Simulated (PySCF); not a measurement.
# C2H3N3Si: electronic excitations at several levels of theory, part 2 of 2

PySCF 2.14.0. Atoms count from 0. The steps go on from the part before.

## Step 6: TDDFT and polarisability: B3LYP/def2-SVPD

The job: settings as JSON, then the geometry in Å.

```
{"job": {"kind": "uv", "xc": "B3LYP", "basis": "def2-SVPD", "ip": true}, "charge": 0, "multiplicity": 1}
N      2.927699    -0.078043    -0.324405
C      1.812634    -0.018732    -0.013807
Si     0.018752     0.033655     0.451685
N     -0.772654    -1.271045    -0.299187
C     -0.541253     1.719912    -0.109245
N     -0.948553     2.745802    -0.464928
H     -0.148997    -0.028400     1.920688
H     -1.633801    -1.644118     0.082775
H     -0.686697    -1.447042    -1.293936
```

Method: TDDFT B3LYP/def2-SVPD, vertical, gas phase, core orbitals frozen in the response.

Standard output:

```text
coarse grid: 8848 points
cycle   1  E = -531.3767277164  dE =  5.693e-01  |g| = 6.024e-01  |ddm| = 4.086e+00
cycle   2  E = -531.0239922910  dE =  3.527e-01  |g| = 1.371e+00  |ddm| = 2.050e+00
cycle   3  E = -531.4541580056  dE = -4.302e-01  |g| = 2.396e-01  |ddm| = 1.336e+00
cycle   4  E = -531.4656601771  dE = -1.150e-02  |g| = 6.703e-02  |ddm| = 2.415e-01
cycle   5  E = -531.4666380529  dE = -9.779e-04  |g| = 1.694e-02  |ddm| = 8.287e-02
cycle   6  E = -531.4667130464  dE = -7.499e-05  |g| = 2.143e-03  |ddm| = 2.156e-02
cycle   7  E = -531.4667133100  dE = -2.636e-07  |g| = 2.062e-03  |ddm| = 3.557e-03
final grid: 83440 points
cycle   8  E = -531.5371009351  dE = -8.800e-06  |g| = 6.102e-03  |ddm| = 4.052e-02
cycle   9  E = -531.5370636557  dE =  3.728e-05  |g| = 1.435e-02  |ddm| = 1.684e-02
cycle  10  E = -531.5371086548  dE = -4.500e-05  |g| = 1.572e-03  |ddm| = 1.195e-02
cycle  11  E = -531.5371091910  dE = -5.362e-07  |g| = 2.242e-04  |ddm| = 1.544e-03
cycle  12  E = -531.5371092006  dE = -9.649e-09  |g| = 1.211e-04  |ddm| = 3.786e-04
cycle  13  E = -531.5371092024  dE = -1.769e-09  |g| = 8.069e-05  |ddm| = 1.536e-04
cycle  14  E = -531.5371092039  dE = -1.518e-09  |g| = 7.254e-06  |ddm| = 6.777e-05
cycle  15  E = -531.5371092039  dE = -1.182e-11  |g| = 1.781e-06  |ddm| = 1.135e-05
converged SCF energy = -531.5371092039

Static polarisability (au): isotropic 62.371, principal 50.329 63.575 73.209

Singlet excitations
state   eV       nm        f      main configurations
  1   5.7549    215.4   0.02911   H->L 0.98
  2   6.1584    201.3   0.00229   H->L+1 0.97
  3   6.6159    187.4   0.00035   H-1->L 0.82
  4   6.7311    184.2   0.00395   H-2->L 0.64, H-4->L 0.10, H-2->L+1 0.09
  5   6.9241    179.1   0.00340   H->L+2 0.66, H-4->L+1 0.10
  6   6.9663    178.0   0.00090   H-3->L 0.54, H-1->L+1 0.31
  7   7.0653    175.5   0.00267   H-3->L+1 0.33, H-2->L+1 0.23, H-4->L 0.15
  8   7.1377    173.7   0.00257   H-3->L+1 0.34, H-4->L 0.26, H-2->L+1 0.15
  9   7.2106    171.9   0.00921   H-4->L+1 0.36, H->L+2 0.20, H-2->L+1 0.11
 10   7.5162    165.0   0.01595   H-5->L 0.56, H->L+3 0.32

Triplet excitations (Tamm-Dancoff, eV): 5.3367 5.6875 5.7150 5.9384
Vertical ionisation energy (delta-SCF) = 11.1723 eV
Vertical electron affinity (delta-SCF) = 0.0940 eV
```

Wall time 29 s (1 thread, shared host).

In short: HOMO -8.72 eV, LUMO -1.95 eV; lowest singlet 5.75 eV.

## Step 7: Ultraviolet spectrum: PBE0/def2-SVPD

Same as in step 6 but for these lines:

```diff
@@ -1,2 +1,2 @@
-{"job": {"kind": "uv", "xc": "B3LYP", "basis": "def2-SVPD", "ip": true}, "charge": 0, "multiplicity": 1}
+{"job": {"kind": "uv", "xc": "PBE0", "basis": "def2-SVPD", "ip": true}, "charge": 0, "multiplicity": 1}
 N      2.927699    -0.078043    -0.324405
```

Level: TDDFT PBE0/def2-SVPD, vertical, gas phase, core orbitals frozen in the response.

Standard output:

```text
coarse grid: 8848 points
cycle   1  E = -530.9709170645  dE =  5.617e-01  |g| = 5.503e-01  |ddm| = 4.012e+00
cycle   2  E = -530.7102504517  dE =  2.607e-01  |g| = 1.202e+00  |ddm| = 1.782e+00
cycle   3  E = -531.0400636031  dE = -3.298e-01  |g| = 1.853e-01  |ddm| = 1.137e+00
cycle   4  E = -531.0467533467  dE = -6.690e-03  |g| = 5.842e-02  |ddm| = 1.987e-01
cycle   5  E = -531.0474995656  dE = -7.462e-04  |g| = 1.283e-02  |ddm| = 6.833e-02
cycle   6  E = -531.0475423101  dE = -4.274e-05  |g| = 1.729e-03  |ddm| = 1.688e-02
cycle   7  E = -531.0475425041  dE = -1.940e-07  |g| = 1.605e-03  |ddm| = 2.963e-03
final grid: 83440 points
cycle   8  E = -531.1072393030  dE = -8.427e-06  |g| = 6.722e-03  |ddm| = 3.364e-02
cycle   9  E = -531.1072156825  dE =  2.362e-05  |g| = 1.239e-02  |ddm| = 1.737e-02
cycle  10  E = -531.1072480936  dE = -3.241e-05  |g| = 2.523e-03  |ddm| = 1.140e-02
cycle  11  E = -531.1072494993  dE = -1.406e-06  |g| = 3.967e-04  |ddm| = 2.256e-03
cycle  12  E = -531.1072495322  dE = -3.297e-08  |g| = 1.609e-04  |ddm| = 5.636e-04
cycle  13  E = -531.1072495366  dE = -4.386e-09  |g| = 8.262e-05  |ddm| = 1.875e-04
cycle  14  E = -531.1072495382  dE = -1.555e-09  |g| = 7.929e-06  |ddm| = 7.491e-05
cycle  15  E = -531.1072495382  dE = -1.728e-11  |g| = 1.748e-06  |ddm| = 1.630e-05
converged SCF energy = -531.1072495382

Static polarisability (au): isotropic 61.821, principal 49.829 63.015 72.620

Singlet excitations
state   eV       nm        f      main configurations
  1   5.9194    209.5   0.02956   H->L 0.98
  2   6.3386    195.6   0.00182   H->L+1 0.94
  3   6.7093    184.8   0.00044   H-1->L 0.75
  4   6.7982    182.4   0.00335   H-2->L 0.56, H-2->L+1 0.10, H-4->L 0.10
  5   7.0792    175.1   0.00208   H->L+2 0.37, H-4->L+1 0.12, H-2->L 0.10
  6   7.1029    174.6   0.00171   H-3->L 0.43, H-1->L+1 0.25, H->L+2 0.10
  7   7.1713    172.9   0.00217   H-3->L+1 0.43, H-2->L+1 0.15, H-1->L 0.09
  8   7.2517    171.0   0.00230   H-4->L 0.28, H-2->L+1 0.27, H-3->L+1 0.18
  9   7.3572    168.5   0.01386   H->L+2 0.41, H-4->L+1 0.22, H-2->L 0.09
 10   7.6732    161.6   0.01038   H-5->L 0.74

Triplet excitations (Tamm-Dancoff, eV): 5.4047 5.6196 5.7083 5.9821
Vertical ionisation energy (delta-SCF) = 11.1704 eV
Vertical electron affinity (delta-SCF) = 0.0504 eV
```

Run time: 27 s. Hardware: 1 thread, shared host.

This run: HOMO -8.99 eV, LUMO -1.73 eV; lowest singlet 5.92 eV.

## Step 8: TDDFT and polarisability: BHandHLYP/def2-SVPD

Same as in step 7 but for these lines:

```diff
@@ -1,2 +1,2 @@
-{"job": {"kind": "uv", "xc": "PBE0", "basis": "def2-SVPD", "ip": true}, "charge": 0, "multiplicity": 1}
+{"job": {"kind": "uv", "xc": "BHandHLYP", "basis": "def2-SVPD", "ip": true}, "charge": 0, "multiplicity": 1}
 N      2.927699    -0.078043    -0.324405
```

With the program's defaults for keys left out, this is: TDDFT BHandHLYP/def2-SVPD, vertical, gas phase, core orbitals frozen in the response.

Standard output:

```text
coarse grid: 8848 points
cycle   1  E = -531.2331262477  dE =  5.980e-01  |g| = 5.772e-01  |ddm| = 3.897e+00
cycle   2  E = -531.0999712456  dE =  1.332e-01  |g| = 9.978e-01  |ddm| = 1.539e+00
cycle   3  E = -531.3246197355  dE = -2.246e-01  |g| = 8.830e-02  |ddm| = 9.189e-01
cycle   4  E = -531.3258801737  dE = -1.260e-03  |g| = 5.392e-02  |ddm| = 1.347e-01
cycle   5  E = -531.3265089312  dE = -6.288e-04  |g| = 7.199e-03  |ddm| = 6.626e-02
cycle   6  E = -531.3265228612  dE = -1.393e-05  |g| = 1.561e-03  |ddm| = 1.318e-02
cycle   7  E = -531.3265234918  dE = -6.305e-07  |g| = 6.801e-04  |ddm| = 2.786e-03
final grid: 83440 points
cycle   8  E = -531.3725303639  dE = -7.236e-06  |g| = 1.849e-03  |ddm| = 2.986e-02
cycle   9  E = -531.3725300629  dE =  3.010e-07  |g| = 2.324e-03  |ddm| = 4.361e-03
cycle  10  E = -531.3725311855  dE = -1.123e-06  |g| = 4.139e-04  |ddm| = 2.127e-03
cycle  11  E = -531.3725312180  dE = -3.250e-08  |g| = 1.953e-04  |ddm| = 5.137e-04
cycle  12  E = -531.3725312260  dE = -7.978e-09  |g| = 5.043e-05  |ddm| = 2.551e-04
cycle  13  E = -531.3725312266  dE = -5.595e-10  |g| = 2.477e-05  |ddm| = 6.212e-05
converged SCF energy = -531.3725312266

Static polarisability (au): isotropic 59.913, principal 48.632 60.964 70.142

Singlet excitations
state   eV       nm        f      main configurations
  1   6.5885    188.2   0.00783   H-1->L 0.29, H->L 0.26
  2   6.7005    185.0   0.01611   H->L 0.35, H-1->L 0.10
  3   6.7498    183.7   0.01075   H->L 0.26, H-2->L 0.17, H-4->L 0.12
  4   6.9593    178.2   0.00069   H->L+1 0.22, H-1->L 0.20, H-3->L+1 0.17
  5   7.1082    174.4   0.00536   H-2->L 0.23, H-4->L+1 0.15, H-1->L+2 0.09
  6   7.1180    174.2   0.00647   H-3->L 0.28, H-1->L+1 0.12, H-4->L+1 0.11
  7   7.1864    172.5   0.00132   H-2->L+1 0.25, H-4->L 0.22, H-3->L+2 0.11
  8   7.5720    163.7   0.00157   H->L+1 0.59, H-3->L+1 0.12
  9   8.1256    152.6   0.01632   H->L+2 0.33, H->L+3 0.22, H-5->L 0.12
 10   8.2315    150.6   0.01756   H-5->L 0.27, H->L+2 0.17, H-6->L 0.11

Triplet excitations (Tamm-Dancoff, eV): 5.4260 5.5012 5.9647 5.9955
Vertical ionisation energy (delta-SCF) = 11.2021 eV
```

It took 59 s on 1 thread, shared host.

Key values: HOMO -10.39 eV, LUMO -0.77 eV; lowest singlet 6.59 eV.

## Step 9: Side by side: electronic excitations

Excitations and ground-state properties, with basis size and wall time:

| run | lowest singlet (eV) | brightest (eV) | f | gap (eV) | α (Å³) | μ (D) | functions | time |
| --- | --- | --- | --- | --- | --- | --- | --- | --- |
| HF/def2-SVPD | 6.09 | 7.96 | 0.059 | 14.10 | 8.56 | 4.94 | 148 | 14 s |
| LDA/def2-SVPD | 4.92 | 4.92 | 0.021 | 4.77 | 9.66 | 4.83 | 148 | 31 s |
| PBE/def2-SVPD | 4.98 | 4.98 | 0.022 | 4.84 | 9.56 | 4.71 | 148 | 45 s |
| B3LYP/def2-SVPD | 5.75 | 5.75 | 0.029 | 6.78 | 9.24 | 4.77 | 148 | 29 s |
| PBE0/def2-SVPD | 5.92 | 5.92 | 0.030 | 7.25 | 9.16 | 4.78 | 148 | 27 s |
| BHandHLYP/def2-SVPD | 6.59 | 8.23 | 0.018 | 9.62 | 8.88 | 4.85 | 148 | 59 s |

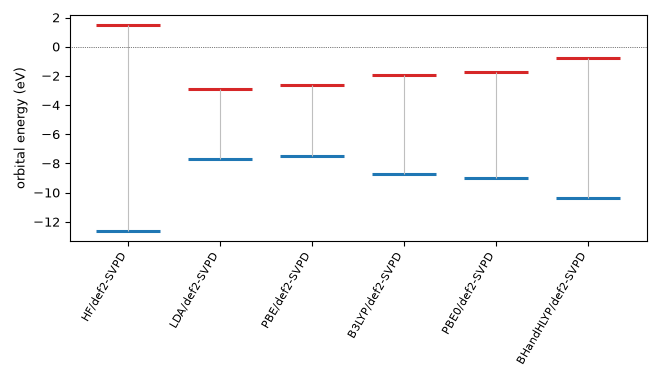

HOMO (blue) and LUMO (red) run by run.

## Step 10: Outcome

The summary covers parts 1 to 2.

```
                                quantity                        value
                             point group                           C1
    rotational constants (main isotopes)         3.73, 2.21, 1.52 GHz
           lowest singlet (HF/def2-SVPD)  6.09 eV (203 nm), f = 0.000
brightest single state of those computed  state 7, 7.96 eV, f = 0.059
                          lowest triplet                      4.75 eV
       vertical ionisation energy (ΔSCF)                     10.13 eV
             range of the lowest singlet              4.92 to 6.59 eV
```

In words: Single values in the summary come from the first run of each kind that ended normally (HF/def2-SVPD), which need not be the best level. Relaxing lowered the energy by 0.061 eV in 7 steps; the close pair that moved most is Si2–H6, from 1.458 to 1.480 Å. No frequency check was run at this level, so the end point may be a saddle. The lowest singlet, at 6.09 eV, is HOMO−1→LUMO 0.14, HOMO−3→LUMO+2 0.10 and is dark; of the 10 states computed, the strongest absorption comes from state 7 at 7.96 eV. The lowest triplet lies 1.34 eV below the lowest singlet (triplets in Tamm-Dancoff, singlets in full TDDFT). ΔSCF puts the ionisation energy at 10.13 eV, 2.50 eV below −ε(HOMO). The lowest singlet runs from 4.92 eV (LDA/def2-SVPD) to 6.59 eV (BHandHLYP/def2-SVPD), while the orbital gap spans 4.77 to 14.10 eV: the excitation energy moves far less from run to run than the orbital gap does. The lowest state need not be the same one in every run. The runs solved for a few states only, so the brightest column depends on that window.
